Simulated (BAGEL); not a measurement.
# One shape, several levels: C3H4FO− (SMILES C/C(F)=C/[O-])

We compute a comparison of 3 runs (B3LYP/6-31G*, PBE0/6-31G*, RI-MP2/6-31G*) of C3H4FO−. 

The calculation is run with BAGEL 1.2.2.

1 further run of the same task is left out (set aside as unsound or not needed).

### Step 1. The system as given

C3H4FO− has 9 atoms, charge -1, and is taken as a singlet. As SMILES, `C/C(F)=C/[O-]`. The shape is that of a GFN2-xTB optimisation.

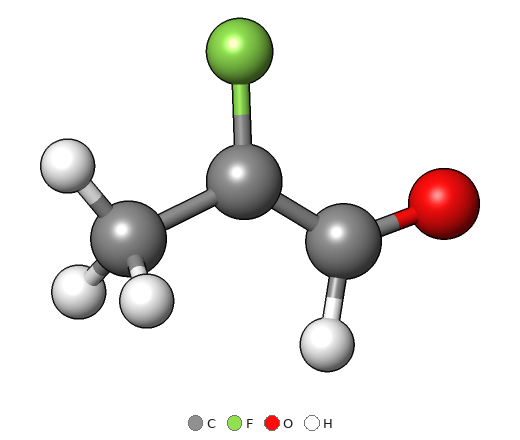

The structure, seen from a chosen angle (carbon grey, fluorine green, oxygen red, hydrogen white).

### Step 2. The energy at B3LYP/6-31G(d) (density fitting with qzvpp-jkfit, spherical functions) (run 1)

calc.json reads:

```json
{ "bagel" : [

{
  "title" : "molecule",
  "basis" : "6-31gs.json",
  "df_basis" : "qzvpp-jkfit",
  "angstrom" : true,
  "geometry" : [
    { "atom" : "C", "xyz" : [   -0.137570,   -1.127310,   -0.168040 ] },
    { "atom" : "C", "xyz" : [    0.454960,    0.246450,   -0.046560 ] },
    { "atom" : "F", "xyz" : [    1.844410,    0.239410,   -0.317990 ] },
    { "atom" : "C", "xyz" : [   -0.198780,    1.387470,    0.278890 ] },
    { "atom" : "O", "xyz" : [    0.187420,    2.576190,    0.409980 ] },
    { "atom" : "H", "xyz" : [   -0.557440,   -1.487990,    0.779840 ] },
    { "atom" : "H", "xyz" : [    0.644020,   -1.822580,   -0.474140 ] },
    { "atom" : "H", "xyz" : [   -0.939420,   -1.169790,   -0.915270 ] },
    { "atom" : "H", "xyz" : [   -1.297620,    1.158140,    0.453290 ] }
  ]
},
{ "title" : "ks", "xc_func" : "b3lyp", "charge" : -1 },
{ "title" : "print", "file" : "orbitals.molden", "orbitals" : true }

]}
```

The basis set 6-31G* is read from a file made from the Basis Set Exchange's data (not shown).

Launch:

```console
$ BAGEL_NUM_THREADS=1 BAGEL calc.json > calc.out
```

Log:

```text
* using 1 threads per process

  ===============================================================
  ===============================================================

  *** Geometry ***

  { "atom" : "C", "xyz" : [     -0.259970,     -2.130307,     -0.317550 ] },
  { "atom" : "C", "xyz" : [      0.859750,      0.465723,     -0.087986 ] },
  { "atom" : "F", "xyz" : [      3.485430,      0.452419,     -0.600914 ] },
  { "atom" : "C", "xyz" : [     -0.375640,      2.621938,      0.527026 ] },
  { "atom" : "O", "xyz" : [      0.354172,      4.868294,      0.774750 ] },
  { "atom" : "H", "xyz" : [     -1.053409,     -2.811894,      1.473684 ] },
  { "atom" : "H", "xyz" : [      1.217021,     -3.444177,     -0.895995 ] },
  { "atom" : "H", "xyz" : [     -1.775247,     -2.210583,     -1.729610 ] },
  { "atom" : "H", "xyz" : [     -2.452146,      2.188567,      0.856594 ] },

  Number of auxiliary basis functions:      451

  Since a DF basis is specified, we compute 2- and 3-index integrals:
    o Being stored without compression. Storage requirement is 0.022 GB

  Number of basis functions:       78
  Number of electrons      :       39

    * METHOD: MOLECULE                             0.17

  *** Kohn-Sham DFT ***

    * Removing 16926 points whose weight is below 1.00e-10
    * Grid points: 117228

  === Nuclear Repulsion ===
   163.2117717501

       - DIIS with orbital gradients will be used.

  === KS iteration (b3lyp / 6-31gs.json) ===
      0       -250.09743762          0.14787474           0.29
      1       -174.08661712          0.18965996           0.28
      2       -199.21823568          0.19799143           0.28
      3       -272.77713102          0.11644207           0.28
      4       -289.61966579          0.06499880           0.28
      5       -291.35667782          0.02892582           0.27
      6       -291.64483312          0.01585253           0.27
      7       -291.73738030          0.00498200           0.27
      8       -291.74665189          0.00156473           0.27
      9       -291.74719084          0.00110859           0.28
     10       -291.74777448          0.00024798           0.28
     11       -291.74779239          0.00012299           0.28
     12       -291.74779896          0.00006185           0.28
     13       -291.74780028          0.00002166           0.28
     14       -291.74780037          0.00001704           0.27
     15       -291.74780048          0.00000441           0.27
     16       -291.74780049          0.00000294           0.28
     17       -291.74780049          0.00000117           0.29
     18       -291.74780049          0.00000053           0.29
     19       -291.74780049          0.00000024           0.28
     20       -291.74780049          0.00000009           0.28
     21       -291.74780049          0.00000011           0.28
     22       -291.74780049          0.00000002           0.28
     23       -291.74780049          0.00000001           0.28
     24       -291.74780049          0.00000001           0.29
    * SCF iteration converged.

    * Permanent dipole moment:
           (    0.123226,     1.760504,     0.283944) a.u.

    * METHOD: KS                                   7.52

    * METHOD: PRINT                                0.01

  ===============================================================
```

Wall time 8.1 s (1 thread of Arm Neoverse V2, shared host); peak memory 0.43 GiB.

### Step 3. The energy at PBE0/6-31G(d) (density fitting with qzvpp-jkfit, spherical functions) (run 2)

dft.json reads:

```json
{ "bagel" : [

{
  "title" : "molecule",
  "basis" : "6-31gs.json",
  "df_basis" : "qzvpp-jkfit",
  "angstrom" : true,
  "geometry" : [
    { "atom" : "C", "xyz" : [      -0.137570,      -1.127310,      -0.168040 ] },
    { "atom" : "C", "xyz" : [       0.454960,       0.246450,      -0.046560 ] },
    { "atom" : "F", "xyz" : [       1.844410,       0.239410,      -0.317990 ] },
    { "atom" : "C", "xyz" : [      -0.198780,       1.387470,       0.278890 ] },
    { "atom" : "O", "xyz" : [       0.187420,       2.576190,       0.409980 ] },
    { "atom" : "H", "xyz" : [      -0.557440,      -1.487990,       0.779840 ] },
    { "atom" : "H", "xyz" : [       0.644020,      -1.822580,      -0.474140 ] },
    { "atom" : "H", "xyz" : [      -0.939420,      -1.169790,      -0.915270 ] },
    { "atom" : "H", "xyz" : [      -1.297620,       1.158140,       0.453290 ] }
  ]
},

{
  "title" : "ks",
  "xc_func" : "pbe0",
  "charge" : -1
},

{
  "title" : "print",
  "file" : "orbitals.molden",
  "orbitals" : true
}

]}
```

The basis set 6-31G* is read from a file made from the Basis Set Exchange's data (not shown).

Launch:

```console
$ BAGEL_NUM_THREADS=1 BAGEL dft.json > dft.out
```

Log:

```text
* using 1 threads per process

  ===============================================================
  ===============================================================

  *** Geometry ***

  { "atom" : "C", "xyz" : [     -0.259970,     -2.130307,     -0.317550 ] },
  { "atom" : "C", "xyz" : [      0.859750,      0.465723,     -0.087986 ] },
  { "atom" : "F", "xyz" : [      3.485430,      0.452419,     -0.600914 ] },
  { "atom" : "C", "xyz" : [     -0.375640,      2.621938,      0.527026 ] },
  { "atom" : "O", "xyz" : [      0.354172,      4.868294,      0.774750 ] },
  { "atom" : "H", "xyz" : [     -1.053409,     -2.811894,      1.473684 ] },
  { "atom" : "H", "xyz" : [      1.217021,     -3.444177,     -0.895995 ] },
  { "atom" : "H", "xyz" : [     -1.775247,     -2.210583,     -1.729610 ] },
  { "atom" : "H", "xyz" : [     -2.452146,      2.188567,      0.856594 ] },

  Number of auxiliary basis functions:      451

  Since a DF basis is specified, we compute 2- and 3-index integrals:
    o Being stored without compression. Storage requirement is 0.022 GB

  Number of basis functions:       78
  Number of electrons      :       39

    * METHOD: MOLECULE                             0.17

  *** Kohn-Sham DFT ***

    * Removing 16926 points whose weight is below 1.00e-10
    * Grid points: 117228

  === Nuclear Repulsion ===
   163.2117717501

       - DIIS with orbital gradients will be used.

  === KS iteration (pbe0 / 6-31gs.json) ===
      0       -249.80041629          0.14746501           0.29
      1       -177.56567175          0.17358905           0.27
      2       -200.27370496          0.19941997           0.27
      3       -270.82486928          0.12578536           0.28
      4       -278.38710885          0.12204061           0.28
      5       -287.95943713          0.08825250           0.28
      6       -288.58182748          0.08244625           0.28
      7       -222.97938021          0.27169095           0.28
      8       -281.64216625          0.10653584           0.28
      9       -291.13941238          0.02393443           0.28
     10       -291.20641643          0.02228870           0.28
     11       -291.40555496          0.00763886           0.28
     12       -291.42840701          0.00349685           0.28
     13       -291.43314789          0.00045342           0.27
     14       -291.43322705          0.00019441           0.27
     15       -291.43324140          0.00007343           0.27
     16       -291.43324366          0.00002049           0.28
     17       -291.43324385          0.00000576           0.28
     18       -291.43324386          0.00000264           0.28
     19       -291.43324386          0.00000057           0.28
     20       -291.43324386          0.00000035           0.28
     21       -291.43324386          0.00000005           0.28
     22       -291.43324386          0.00000003           0.28
     23       -291.43324386          0.00000001           0.28
    * SCF iteration converged.

    * Permanent dipole moment:
           (    0.151402,     1.798699,     0.285053) a.u.

    * METHOD: KS                                   7.26

    * METHOD: PRINT                                0.01

  ===============================================================
```

It took 7.8 s on 1 thread of Arm Neoverse V2, shared host; peak memory 0.43 GiB.

### Step 4. The energy at RI-MP2/6-31G(d) (density fitting with qzvpp-jkfit, spherical functions) (run 3)

input.json reads:

```json
{ "bagel": [

{
  "title": "molecule",
  "basis": "6-31gs.json",
  "df_basis": "qzvpp-jkfit",
  "angstrom": true,
  "geometry": [
    { "atom": "C", "xyz": [   -0.137570,   -1.127310,   -0.168040 ] },
    { "atom": "C", "xyz": [    0.454960,    0.246450,   -0.046560 ] },
    { "atom": "F", "xyz": [    1.844410,    0.239410,   -0.317990 ] },
    { "atom": "C", "xyz": [   -0.198780,    1.387470,    0.278890 ] },
    { "atom": "O", "xyz": [    0.187420,    2.576190,    0.409980 ] },
    { "atom": "H", "xyz": [   -0.557440,   -1.487990,    0.779840 ] },
    { "atom": "H", "xyz": [    0.644020,   -1.822580,   -0.474140 ] },
    { "atom": "H", "xyz": [   -0.939420,   -1.169790,   -0.915270 ] },
    { "atom": "H", "xyz": [   -1.297620,    1.158140,    0.453290 ] }
  ]
},
{ "title": "hf", "charge": -1 },
{ "title": "mp2", "charge": -1, "ncore": 5 }

]}
```

The basis set 6-31G* is read from a file made from the Basis Set Exchange's data (not shown).

Launch:

```console
$ BAGEL_NUM_THREADS=1 BAGEL input.json > input.out
```

Log:

```text
* using 1 threads per process

  ===============================================================
  ===============================================================

  *** Geometry ***

  { "atom" : "C", "xyz" : [     -0.259970,     -2.130307,     -0.317550 ] },
  { "atom" : "C", "xyz" : [      0.859750,      0.465723,     -0.087986 ] },
  { "atom" : "F", "xyz" : [      3.485430,      0.452419,     -0.600914 ] },
  { "atom" : "C", "xyz" : [     -0.375640,      2.621938,      0.527026 ] },
  { "atom" : "O", "xyz" : [      0.354172,      4.868294,      0.774750 ] },
  { "atom" : "H", "xyz" : [     -1.053409,     -2.811894,      1.473684 ] },
  { "atom" : "H", "xyz" : [      1.217021,     -3.444177,     -0.895995 ] },
  { "atom" : "H", "xyz" : [     -1.775247,     -2.210583,     -1.729610 ] },
  { "atom" : "H", "xyz" : [     -2.452146,      2.188567,      0.856594 ] },

  Number of auxiliary basis functions:      451

  Since a DF basis is specified, we compute 2- and 3-index integrals:
    o Being stored without compression. Storage requirement is 0.022 GB

  Number of basis functions:       78
  Number of electrons      :       39

    * METHOD: MOLECULE                             0.17

  *** RHF ***

  === Nuclear Repulsion ===
   163.2117717501

      * DIIS with orbital gradients will be used.

  === RHF iteration (6-31gs.json) ===
      0       -289.84094491          0.02365192           0.05
      1       -290.02018868          0.01790504           0.05
      2       -290.15853449          0.00268944           0.04
      3       -290.16289158          0.00097267           0.05
      4       -290.16356756          0.00024840           0.05
      5       -290.16365859          0.00013792           0.05
      6       -290.16367627          0.00005682           0.05
      7       -290.16368146          0.00001375           0.04
      8       -290.16368166          0.00000558           0.04
      9       -290.16368169          0.00000321           0.04
     10       -290.16368170          0.00000057           0.04
     11       -290.16368170          0.00000030           0.04
     12       -290.16368170          0.00000007           0.05
     13       -290.16368170          0.00000003           0.05
     14       -290.16368170          0.00000001           0.05
     15       -290.16368170          0.00000000           0.05
    * SCF iteration converged.

    * Permanent dipole moment:
           (    0.408655,     2.015265,     0.272346) a.u.

    * METHOD: HF                                   0.84

  *** RHF ***

  === Nuclear Repulsion ===
   163.2117717501

      * DIIS with orbital gradients will be used.

  === RHF iteration (6-31gs.json) ===
      0       -290.16368170          0.00000000           0.04
    * SCF iteration converged.

    * Permanent dipole moment:
           (    0.408655,     2.015265,     0.272346) a.u.

  === DF-MP2 calculation ===

    * freezing 5 orbitals
    * 3-index integral transformation done
    * assembly done

      MP2 correlation energy:   -0.7321041939      0.04

      MP2 total energy:       -290.8957858923

    * METHOD: MP2                                  0.14

  ===============================================================
```

Run time: 1.3 s. Hardware: 1 thread of Arm Neoverse V2, shared host; peak memory 0.1 GiB.

### Step 5. Overview of the runs

```csv
run,level,frozen core orbitals,energy (Eh),HOMO energy (eV),LUMO energy (eV),HOMO–LUMO gap (eV),wall time
1,"B3LYP/6-31G* (density fitting with qzvpp-jkfit, spherical functions)",–,-291.747800,1.65,7.43,5.78,8.1 s
2,"PBE0/6-31G* (density fitting with qzvpp-jkfit, spherical functions)",–,-291.433244,1.38,7.77,6.40,7.8 s
3,"RI-MP2/6-31G* (density fitting with qzvpp-jkfit, spherical functions)",5,-290.895786,–,–,–,1.3 s
```

### Step 6. Summary of results

| quantity | value |
| --- | --- |
| run 3: total energy | -290.89579 Eh |
| run 3: correlation energy (5 core orbitals frozen) | -732.1 mEh |

Totals of different functionals can't be ranked against each other. In runs 1, 2 the HOMO lies above zero, so the outermost electron may be held by the basis alone. All runs together took 17 s, the longest 8.1 s.
